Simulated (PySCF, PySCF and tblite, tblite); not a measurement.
# C₆H₅N₃S: a path driven as rotation about a bond, and NMR exchange

How fast is rotation about a bond in C₆H₅N₃S (`c1csc(-c2ncn[nH]2)c1`), and when do the exchanging lines merge?

Programs: PySCF 2.14.0 with density-fitted response routines of our own, and tblite 0.8.0. All values are computed, except where a source is named. Atoms count from 0 throughout.

### Step 1. The molecule as given

15 atoms, charge 0, multiplicity 1; geometry from: force field or distance geometry start.

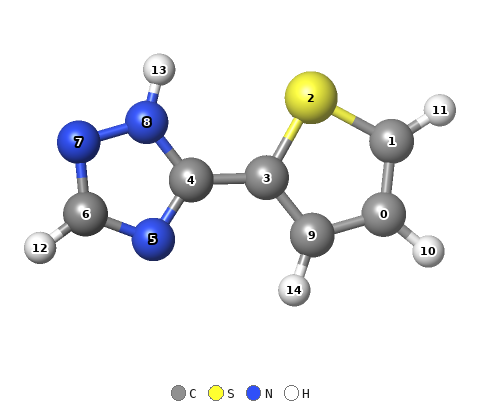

The starting geometry (carbon grey, sulfur yellow, nitrogen blue, hydrogen white), atoms numbered.

### Step 2. GFN2-xTB relaxation, start minimum

What the job is given:

```
{"job": {"xc": "GFN2-xTB", "basis": "xTB", "kind": "relax"}, "charge": 0, "multiplicity": 1}
C     -2.576600    -0.623800    -0.348900
C     -2.740700    -0.254700     0.961700
S     -1.245800     0.223000     1.678600
C     -0.393600    -0.035100     0.208700
C      1.013900     0.185600     0.108900
N      1.734300     0.001800    -0.986100
C      2.997700     0.359600    -0.587600
N      3.109900     0.756800     0.691000
N      1.835300     0.632800     1.103400
C     -1.237500    -0.496700    -0.777500
H     -3.405600    -0.960900    -0.975000
H     -3.648800    -0.259800     1.559100
H      3.853400     0.325900    -1.228800
H      1.589700     0.871400     2.053800
H     -0.889900    -0.717900    -1.781300
```

Launch:

```
$ OMP_NUM_THREADS=1 python ens_run.py task.json out
```

The driver reads the study from task.json and runs its stages one after another.

Standard output:

```text
step      E/eV     max force
  0    -745.27276    2.546
  1    -745.36308    0.973
  2    -745.37693    0.207
  3    -745.38033    0.136
  4    -745.38332    0.117
  5    -745.38403    0.102
  6    -745.38504    0.077
  7    -745.38551    0.068
  8    -745.38589    0.054
  9    -745.38612    0.045
 10    -745.38629    0.035
 11    -745.38639    0.024
 12    -745.38645    0.017
 13    -745.38649    0.015
 14    -745.38652    0.013
 15    -745.38654    0.010
 16    -745.38655    0.008
 17    -745.38655    0.006
 18    -745.38655    0.004
 19    -745.38656    0.002
```

The energy fell by 0.114 eV, and the atoms moved 0.02 Å (root mean square).

### Step 3. Relaxed scan, rotation

What the job is given:

```
{"job": {"xc": "GFN2-xTB", "basis": "xTB", "coordinate": [["t", [2, 3, 4, 5], 0.25], ["t", [2, 3, 4, 8], 0.25], ["t", [9, 3, 4, 5], 0.25], ["t", [9, 3, 4, 8], 0.25]], "kind": "drive"}, "charge": 0, "multiplicity": 1}
C     -2.563971    -0.613772    -0.340926
C     -2.727130    -0.261479     0.961483
S     -1.254431     0.230512     1.692894
C     -0.391719    -0.043986     0.207953
C      1.014231     0.188041     0.100958
N      1.753769     0.007749    -0.981361
C      2.989773     0.355566    -0.585713
N      3.068784     0.739285     0.667149
N      1.810055     0.632795     1.105453
C     -1.231240    -0.491169    -0.776630
H     -3.369149    -0.950087    -0.968710
H     -3.625202    -0.258211     1.546491
H      3.838346     0.322606    -1.236807
H      1.566580     0.866825     2.055096
H     -0.883110    -0.716686    -1.767220
```

Standard output:

```text
point  coordinate     E/eV
  0     14.700     -745.37004
  1     29.500     -745.33306
  2     44.400     -745.27287
  3     59.500     -745.21422
  4     74.600     -745.16470
  5     90.000     -745.14704
  6    105.200     -745.15839
  7    120.400     -745.19638
  8    135.400     -745.24610
  9    150.300     -745.29111
 10    165.200     -745.32066
 11    180.000     -745.33246
```

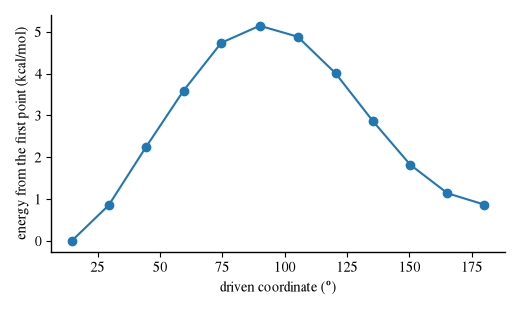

Energy along the scan.

### Step 4. Nudged elastic band, leg 1

Changed since step 3:

```diff
@@ -1,2 +1,2 @@
-{"job": {"xc": "GFN2-xTB", "basis": "xTB", "coordinate": [["t", [2, 3, 4, 5], 0.25], ["t", [2, 3, 4, 8], 0.25], ["t", [9, 3, 4, 5], 0.25], ["t", [9, 3, 4, 8], 0.25]], "kind": "drive"}, "charge": 0, "multiplicity": 1}
+{"job": {"xc": "GFN2-xTB", "basis": "xTB", "kind": "neb"}, "charge": 0, "multiplicity": 1}
 C     -2.563971    -0.613772    -0.340926
```

Standard output:

```text
image   E - E0 / eV
  0       0.0000
  1       0.0534
  2       0.1727
  3       0.2422
  4       0.1912
  5       0.0928
  6       0.0526
```

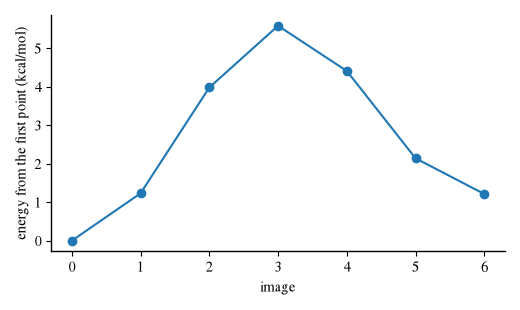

Energy along the band.

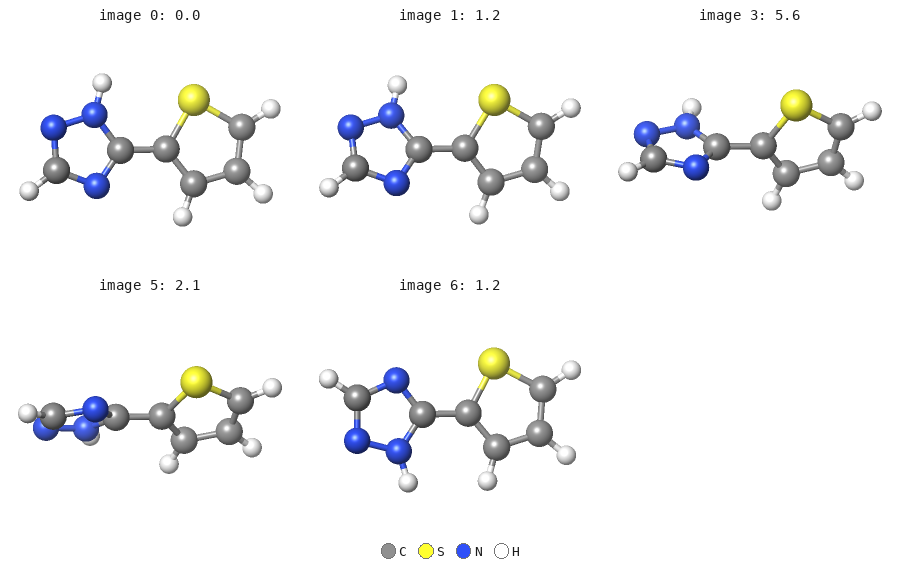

Images along the band, with energies in kcal/mol.

### Step 5. Saddle search, leg 1

What the job is given:

```
{"job": {"xc": "GFN2-xTB", "basis": "xTB", "kind": "saddle"}, "charge": 0, "multiplicity": 1}
C     -2.520744    -0.822077    -0.218282
C     -2.828226     0.232822     0.577720
S     -1.450762     1.188735     0.955300
C     -0.432606     0.141598     0.018553
C      0.999928     0.359384    -0.072758
N      1.658398     1.048087    -0.978200
C      2.950280     0.888819    -0.630193
N      3.130205     0.147676     0.435115
N      1.887687    -0.189565     0.794378
C     -1.146902    -0.876121    -0.538662
H     -3.240751    -1.541380    -0.564628
H     -3.783557     0.515404     0.973392
H      3.756161     1.321820    -1.185854
H      1.722213    -0.781912     1.592895
H     -0.701323    -1.633290    -1.158776
```

Standard output:

```text
step      E/eV     max force
  0    -745.14432   0.0423
  1    -745.14686   0.0350
  2    -745.14694   0.0017
lowest wavenumbers (cm-1): -62.3 100.0 102.2 307.5 332.9 368.0
```

Point group C1; 1 imaginary mode, 62i cm⁻¹, carried by N5, N8, S2, C9. Steps downhill from it reached both ends.

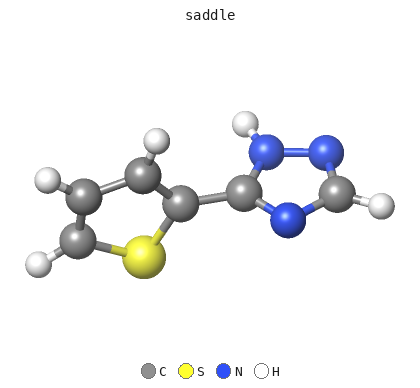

The saddle point.

### Step 6. Shieldings, start: CAM-B3LYP/pcSseg-1 in methanol

What the job is given:

```
{"job": {"kind": "nmr", "xc": "CAM-B3LYP", "basis": "pcSseg-1", "solvent": "methanol", "pop": false}, "charge": 0, "multiplicity": 1}
C     -2.563971    -0.613772    -0.340926
C     -2.727130    -0.261479     0.961483
S     -1.254431     0.230512     1.692894
C     -0.391719    -0.043986     0.207953
C      1.014231     0.188041     0.100958
N      1.753769     0.007749    -0.981361
C      2.989773     0.355566    -0.585713
N      3.068784     0.739285     0.667149
N      1.810055     0.632795     1.105453
C     -1.231240    -0.491169    -0.776630
H     -3.369149    -0.950087    -0.968710
H     -3.625202    -0.258211     1.546491
H      3.838346     0.322606    -1.236807
H      1.566580     0.866825     2.055096
H     -0.883110    -0.716686    -1.767220
```

Standard output:

```text
coarse grid: 14432 points
cycle   1  E = -793.6970078173  dE =  2.579e+00  |g| = 5.048e-01  |ddm| = 4.140e+00
cycle   2  E = -793.6894232382  dE =  7.585e-03  |g| = 5.977e-01  |ddm| = 1.083e+00
cycle   3  E = -793.7616522252  dE = -7.223e-02  |g| = 6.192e-02  |ddm| = 5.050e-01
cycle   4  E = -793.7624185065  dE = -7.663e-04  |g| = 2.932e-02  |ddm| = 8.744e-02
cycle   5  E = -793.7626061646  dE = -1.877e-04  |g| = 1.014e-02  |ddm| = 3.663e-02
cycle   6  E = -793.7626316002  dE = -2.544e-05  |g| = 1.946e-03  |ddm| = 1.128e-02
cycle   7  E = -793.7626327127  dE = -1.112e-06  |g| = 9.218e-04  |ddm| = 2.977e-03
final grid: 138832 points
cycle   8  E = -793.8403015565  dE = -3.092e-05  |g| = 3.764e-03  |ddm| = 2.403e-02
cycle   9  E = -793.8403021593  dE = -6.028e-07  |g| = 3.641e-03  |ddm| = 7.186e-03
cycle  10  E = -793.8403050059  dE = -2.847e-06  |g| = 4.083e-04  |ddm| = 3.093e-03
cycle  11  E = -793.8403050411  dE = -3.529e-08  |g| = 1.830e-04  |ddm| = 5.063e-04
cycle  12  E = -793.8403050488  dE = -7.683e-09  |g| = 6.613e-05  |ddm| = 2.332e-04
cycle  13  E = -793.8403050499  dE = -1.106e-09  |g| = 1.656e-05  |ddm| = 8.099e-05
cycle  14  E = -793.8403050500  dE = -1.085e-10  |g| = 7.159e-06  |ddm| = 2.635e-05
converged SCF energy = -793.8403050500

GIAO shielding tensors (ppm)
atom      isotropic    diamagn.    paramagn.     s11        s22        s33       span
  0 C       49.133     253.537    -204.404    -36.627     33.480    150.545    187.172
  1 C       41.309     262.131    -220.822    -55.658     39.211    140.375    196.033
  2 S      265.643    1058.061    -792.418    115.781    295.201    385.947    270.166
  3 C       41.746     262.663    -220.917    -37.153     37.102    125.289    162.442
  4 C       23.337     247.658    -224.321    -37.884      3.222    104.673    142.557
  5 N       -5.289     331.373    -336.662   -166.622    -75.868    226.621    393.243
  6 C       25.283     251.647    -226.365    -60.648     31.784    104.711    165.359
  7 N      -54.987     329.551    -384.538   -265.566    -71.394    172.000    437.565
  8 N       42.076     327.251    -285.175    -67.929     70.520    123.637    191.566
  9 C       46.761     248.174    -201.414    -34.188     24.431    150.040    184.228
 10 H       24.284      29.460      -5.176     20.967     24.500     27.385      6.418
 11 H       24.039      29.823      -5.784     20.958     24.225     26.934      5.976
 12 H       23.767      28.260      -4.494     20.424     25.223     25.653      5.229
 13 H       20.971      33.289     -12.317     13.940     23.628     25.346     11.406
 14 H       23.474      31.959      -8.485     19.168     24.019     27.235      8.067
```

It took 46 s on 1 thread of Arm Neoverse V2, shared host; peak memory 1.1 GiB.

This run: HOMO -7.82 eV, LUMO -0.44 eV; dipole 4.26 D.

### Step 7. Shieldings, saddle of leg 1: CAM-B3LYP/pcSseg-1 in methanol

What the job is given:

```
{"job": {"kind": "nmr", "xc": "CAM-B3LYP", "basis": "pcSseg-1", "solvent": "methanol", "pop": false}, "charge": 0, "multiplicity": 1}
C     -2.530810    -0.816734    -0.217386
C     -2.822186     0.255981     0.559993
S     -1.429177     1.187630     0.937256
C     -0.425402     0.102709     0.028430
C      1.004784     0.324245    -0.070207
N      1.640504     1.047379    -0.965775
C      2.937103     0.919451    -0.623450
N      3.141039     0.163885     0.427417
N      1.909848    -0.215984     0.783488
C     -1.155152    -0.907492    -0.522005
H     -3.264611    -1.521279    -0.564620
H     -3.775848     0.565193     0.938842
H      3.729886     1.393156    -1.163633
H      1.763003    -0.815431     1.580539
H     -0.722980    -1.682708    -1.128888
```

Standard output:

```text
coarse grid: 14432 points
cycle   1  E = -793.6925041433  dE =  2.567e+00  |g| = 5.049e-01  |ddm| = 4.076e+00
cycle   2  E = -793.6833396606  dE =  9.164e-03  |g| = 6.046e-01  |ddm| = 8.948e-01
cycle   3  E = -793.7570756021  dE = -7.374e-02  |g| = 6.366e-02  |ddm| = 4.423e-01
cycle   4  E = -793.7578751722  dE = -7.996e-04  |g| = 3.159e-02  |ddm| = 8.433e-02
cycle   5  E = -793.7581011668  dE = -2.260e-04  |g| = 1.002e-02  |ddm| = 4.109e-02
cycle   6  E = -793.7581269556  dE = -2.579e-05  |g| = 2.171e-03  |ddm| = 1.146e-02
cycle   7  E = -793.7581282649  dE = -1.309e-06  |g| = 9.379e-04  |ddm| = 3.246e-03
final grid: 138832 points
cycle   8  E = -793.8360108294  dE = -2.974e-05  |g| = 4.259e-03  |ddm| = 2.310e-02
cycle   9  E = -793.8360105164  dE =  3.130e-07  |g| = 4.647e-03  |ddm| = 6.871e-03
cycle  10  E = -793.8360150361  dE = -4.520e-06  |g| = 5.746e-04  |ddm| = 3.364e-03
cycle  11  E = -793.8360151079  dE = -7.179e-08  |g| = 2.498e-04  |ddm| = 6.780e-04
cycle  12  E = -793.8360151226  dE = -1.473e-08  |g| = 8.016e-05  |ddm| = 2.955e-04
cycle  13  E = -793.8360151241  dE = -1.500e-09  |g| = 1.943e-05  |ddm| = 9.156e-05
cycle  14  E = -793.8360151242  dE = -1.230e-10  |g| = 9.488e-06  |ddm| = 2.742e-05
converged SCF energy = -793.8360151242

GIAO shielding tensors (ppm)
atom      isotropic    diamagn.    paramagn.     s11        s22        s33       span
  0 C       50.506     254.215    -203.708    -36.011     36.428    151.102    187.113
  1 C       40.221     262.161    -221.940    -56.648     35.171    142.140    198.788
  2 S      233.003    1057.063    -824.060     52.894    283.717    362.398    309.504
  3 C       42.447     260.310    -217.862    -43.464     41.958    128.848    172.312
  4 C       23.924     249.799    -225.875    -42.294      4.549    109.516    151.811
  5 N      -25.416     331.225    -356.641   -190.730   -109.242    223.724    414.455
  6 C       26.245     251.850    -225.605    -59.073     30.894    106.914    165.987
  7 N      -62.606     329.627    -392.234   -276.455    -87.013    175.649    452.104
  8 N       23.044     325.456    -302.413   -109.136     58.902    119.365    228.501
  9 C       43.733     248.782    -205.049    -43.468     26.976    147.692    191.160
 10 H       24.275      29.602      -5.327     21.209     24.354     27.261      6.052
 11 H       23.970      29.777      -5.807     21.301     23.703     26.905      5.604
 12 H       23.719      28.153      -4.434     20.670     24.859     25.628      4.958
 13 H       20.939      33.283     -12.344     15.998     21.495     25.324      9.326
 14 H       24.200      32.135      -7.934     21.243     22.881     28.477      7.234
```

Wall time 46 s (1 thread of Arm Neoverse V2, shared host); peak memory 1.1 GiB.

Key values: HOMO -8.42 eV, LUMO 0.33 eV; dipole 4.38 D.

### Step 8. Shieldings, end: CAM-B3LYP/pcSseg-1 in methanol

What the job is given:

```
{"job": {"kind": "nmr", "xc": "CAM-B3LYP", "basis": "pcSseg-1", "solvent": "methanol", "pop": false}, "charge": 0, "multiplicity": 1}
C     -2.500707    -0.860495     0.285362
C     -2.853509     0.453244     0.245406
S     -1.496983     1.496213     0.124844
C     -0.422411     0.138800     0.127555
C      0.988526     0.351521     0.040467
N      1.598703     1.520833    -0.044158
C      2.902112     1.203187    -0.103400
N      3.144802    -0.085924    -0.061361
N      1.925970    -0.631569     0.030502
C     -1.108543    -1.045776     0.218098
H     -3.206860    -1.667708     0.359720
H     -3.839665     0.871462     0.280664
H      3.676934     1.937204    -0.179033
H      1.814668    -1.630988     0.080576
H     -0.637218    -2.012447     0.236201
```

Standard output:

```text
coarse grid: 14432 points
cycle   1  E = -793.7006473432  dE =  2.577e+00  |g| = 4.958e-01  |ddm| = 4.153e+00
cycle   2  E = -793.6965730559  dE =  4.074e-03  |g| = 5.768e-01  |ddm| = 9.536e-01
cycle   3  E = -793.7633533584  dE = -6.678e-02  |g| = 6.206e-02  |ddm| = 4.203e-01
cycle   4  E = -793.7641288861  dE = -7.755e-04  |g| = 2.886e-02  |ddm| = 8.659e-02
cycle   5  E = -793.7643143990  dE = -1.855e-04  |g| = 9.913e-03  |ddm| = 3.691e-02
cycle   6  E = -793.7643394527  dE = -2.505e-05  |g| = 1.930e-03  |ddm| = 1.129e-02
cycle   7  E = -793.7643405810  dE = -1.128e-06  |g| = 9.001e-04  |ddm| = 2.928e-03
final grid: 138832 points
cycle   8  E = -793.8419667636  dE = -3.346e-05  |g| = 3.781e-03  |ddm| = 3.049e-02
cycle   9  E = -793.8419673541  dE = -5.904e-07  |g| = 3.687e-03  |ddm| = 6.781e-03
cycle  10  E = -793.8419702811  dE = -2.927e-06  |g| = 4.357e-04  |ddm| = 2.997e-03
cycle  11  E = -793.8419703229  dE = -4.185e-08  |g| = 2.179e-04  |ddm| = 5.646e-04
cycle  12  E = -793.8419703344  dE = -1.142e-08  |g| = 7.347e-05  |ddm| = 2.911e-04
cycle  13  E = -793.8419703358  dE = -1.449e-09  |g| = 1.975e-05  |ddm| = 8.734e-05
cycle  14  E = -793.8419703360  dE = -1.528e-10  |g| = 8.355e-06  |ddm| = 3.158e-05
converged SCF energy = -793.8419703360

GIAO shielding tensors (ppm)
atom      isotropic    diamagn.    paramagn.     s11        s22        s33       span
  0 C       48.619     253.359    -204.740    -37.670     34.670    148.856    186.526
  1 C       40.302     262.372    -222.070    -57.888     35.842    142.953    200.841
  2 S      257.907    1056.942    -799.035    108.307    287.952    377.462    269.155
  3 C       41.498     262.872    -221.374    -34.885     36.894    122.485    157.370
  4 C       23.687     247.423    -223.736    -35.920      2.100    104.881    140.801
  5 N       -6.836     332.297    -339.133   -159.480    -77.811    216.782    376.262
  6 C       25.973     251.519    -225.546    -59.701     32.243    105.378    165.079
  7 N      -56.830     329.475    -386.305   -268.752    -73.692    171.953    440.704
  8 N       42.807     327.108    -284.301    -66.762     66.310    128.875    195.637
  9 C       48.664     249.713    -201.049    -33.251     26.685    152.558    185.808
 10 H       24.270      29.756      -5.486     20.963     24.583     27.264      6.301
 11 H       24.036      29.746      -5.710     21.088     24.225     26.794      5.706
 12 H       23.845      28.044      -4.199     20.498     25.250     25.786      5.287
 13 H       20.747      34.165     -13.418     13.993     23.705     24.543     10.551
 14 H       23.723      33.005      -9.282     19.474     24.355     27.338      7.864
```

It took 46 s on 1 thread of Arm Neoverse V2, shared host; peak memory 1.1 GiB.

Key values: HOMO -7.80 eV, LUMO -0.41 eV; dipole 4.91 D.

### Step 9. The path in numbers

What the job is given:

```
{"job": {"smiles": "c1csc(-c2ncn[nH]2)c1", "charge": 0, "mult": 1, "motion": "rotation", "what": "biaryl", "atoms": [3, 4], "drives": [{"terms": [["t", [2, 3, 4, 5], 0.25], ["t", [2, 3, 4, 8], 0.25], ["t", [9, 3, 4, 5], 0.25], ["t", [9, 3, 4, 8], 0.25]], "by": 180, "n": 12}], "study": "path", "level": {"kind": "nmr", "xc": "CAM-B3LYP", "basis": "pcSseg-1", "solvent": "methanol"}, "fields": [100, 700, 900], "first": 3, "seed": 649, "kind": "path"}, "charge": 0, "multiplicity": 1}
C     -2.563971    -0.613772    -0.340926
C     -2.727130    -0.261479     0.961483
S     -1.254431     0.230512     1.692894
C     -0.391719    -0.043986     0.207953
C      1.014231     0.188041     0.100958
N      1.753769     0.007749    -0.981361
C      2.989773     0.355566    -0.585713
N      3.068784     0.739285     0.667149
N      1.810055     0.632795     1.105453
C     -1.231240    -0.491169    -0.776630
H     -3.369149    -0.950087    -0.968710
H     -3.625202    -0.258211     1.546491
H      3.838346     0.322606    -1.236807
H      1.566580     0.866825     2.055096
H     -0.883110    -0.716686    -1.767220
```

Standard output:

```text
stationary points (kcal/mol above the start)
  n  kind          group   xTB      DFT    lowest mode
  0  minimum      Cs       0.00     0.00      58.8
  1  saddle       C1       5.53     2.75     -62.3
  2  minimum      Cs       1.21    -1.02      49.7

GFN2-xTB energies: T/K, barrier G, reaction G (kcal/mol), k forward, k back (1/s)
 150.00     5.61     1.17   4.23e+04   2.16e+06
 200.00     5.70     1.17   4.89e+06   9.19e+07
 250.00     5.82     1.16   8.59e+07   8.89e+08
 298.15     5.94     1.16   5.53e+08    3.9e+09
 350.00     6.08     1.15   2.33e+09   1.22e+10
 400.00     6.23     1.15   6.61e+09    2.8e+10
 500.00     6.55     1.14   2.87e+10   9.06e+10

CAM-B3LYP/pcSseg-1 + D3(BJ), IEF-PCM methanol energies: T/K, barrier G, reaction G (kcal/mol), k forward, k back (1/s)
 150.00     2.83    -1.06   4.74e+08   1.36e+07
 200.00     2.92    -1.06   5.32e+09   3.65e+08
 250.00     3.04    -1.07   2.31e+10   2.68e+09
 298.15     3.16    -1.07   6.03e+10   9.83e+09
 350.00     3.30    -1.08   1.27e+11   2.69e+10
 400.00     3.45    -1.08   2.18e+11   5.59e+10
 500.00     3.77    -1.09    4.7e+11   1.57e+11
```

Barriers by level (kcal/mol; entropies in cal/(mol K)). Zero-point and thermal terms come from xTB in every row. ΔG‡ leaves symmetry out; the rate counts equivalent paths (a factor of 2); effective ΔG‡, where given, is the barrier that would give that rate by Eyring's equation alone:

| level | ΔE‡ | with zero-point | ΔH‡ | ΔS‡ | ΔG‡ (298 K) | ΔE of reaction | k at 298 K (1/s) | effective ΔG‡ |
| --- | --- | --- | --- | --- | --- | --- | --- | --- |
| GFN2-xTB | 5.53 | 5.45 | 4.96 | -3.3 | 5.94 | 1.21 | 5.5e+08 | 5.53 |
| CAM-B3LYP/pcSseg-1 + D3(BJ), IEF-PCM methanol | 2.75 | 2.67 | 2.18 | -3.3 | 3.16 | -1.02 | 6e+10 | 2.75 |

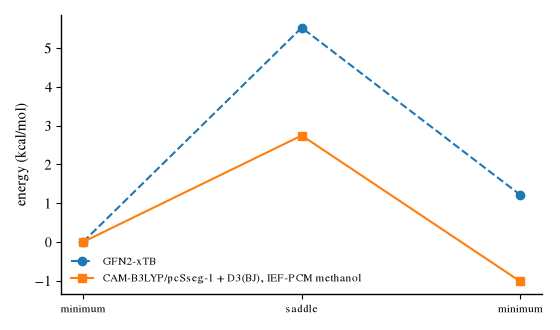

The xTB stationary points, at both levels.

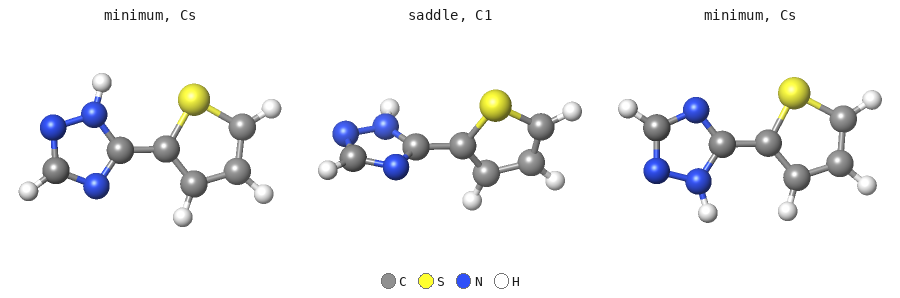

The stationary points in order.

Sites that the driver pairs across this motion, and where their lines would merge (no couplings; faster rotations or exchange between molecules can average them sooner):

| nucleus | sites: shielding (ppm) | proton frequency (MHz) | spread (Hz) | coalescence (K) | lines at 298 K |
| --- | --- | --- | --- | --- | --- |
| 13C | C9: 46.8; C9 (end): 48.7 | 900 | 431 | not given | – |
| 13C | C1: 41.3; C1 (end): 40.3 | 900 | 228 | not given | – |
| 1H | H14: 23.47; H14 (end): 23.72 | 900 | 224 | not given | – |
| 1H | H13: 20.97; H13 (end): 20.75 | 900 | 202 | not given | – |
| 15N | N7: -55.0; N7 (end): -56.8 | 900 | 168 | not given | – |
| 13C | C6: 25.3; C6 (end): 26.0 | 900 | 156 | not given | – |
| 15N | N5: -5.3; N5 (end): -6.8 | 900 | 141 | not given | – |
| 13C | C0: 49.1; C0 (end): 48.6 | 900 | 116 | not given | – |

A dash: the driver gave no coalescence for this row (it judged the minor form too scarce).

Rows that set an atom against itself at the end compare its shielding in the two forms.

### Step 10. What came out

| quantity | value |
| --- | --- |
| barrier (CAM-B3LYP/pcSseg-1 + D3(BJ), IEF-PCM methanol) | ΔE‡ 2.8, ΔG‡(298 K) 3.2 kcal/mol |
| barrier (GFN2-xTB) | ΔE‡ 5.5 kcal/mol |
| rate at 298 K | 6e+10 s⁻¹ |
| end of the path | -1.0 kcal/mol from the start |

In words: The barrier is 2.8 kcal/mol at the DFT level (xTB: 5.5); with thermal terms and the count of paths the DFT value gives a rate of 6e+10 s⁻¹ at 298 K. An error of 1.4 kcal/mol changes that rate tenfold.
